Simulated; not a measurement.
# Bands of PtS₂ along high-symmetry lines

A single layer of PtS₂ with a hexagonal cell, 2.5 Å from its lowest to its highest nuclei, a = 3.541 Å in the plane. These bands were computed with PBE (a plane-wave cutoff of 420 eV and 6 × 6 × 1 k-points). Dots are the computed points. Zero is the top of the valence band.

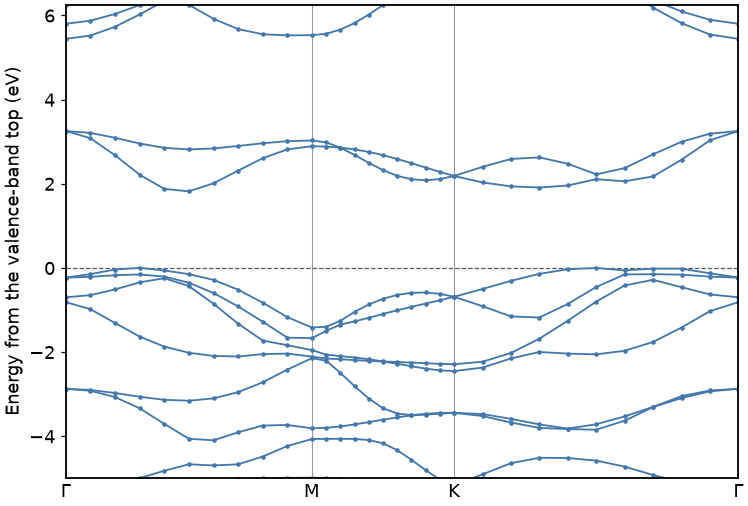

On the lines shown, the highest filled state is between Γ and M (about 30 % of the way from Γ), the lowest empty one between Γ and M (about 50 % of the way from Γ). The gap between them is 1.82 eV and indirect; the smallest vertical gap is 1.94 eV, between Γ and M (about 40 % of the way from Γ). Another maximum, between K and Γ (about 50 % of the way from K), lies only 2 meV lower. PBE as a rule gives too small a gap, so the measured one is probably larger. Spin–orbit coupling is left out.

```
point  highest filled (eV)  lowest empty (eV)  difference (eV)
    Γ                −0.23               3.25             3.48
    M                −1.42               2.89             4.31
    K                −0.69               2.19             2.87
```

The run (SCF and bands, PBE, PtS2, 3 atoms, k-mesh 6×6×1, cutoff 420 eV) took 1.9 s on 4 threads of Arm Neoverse V2, shared host.
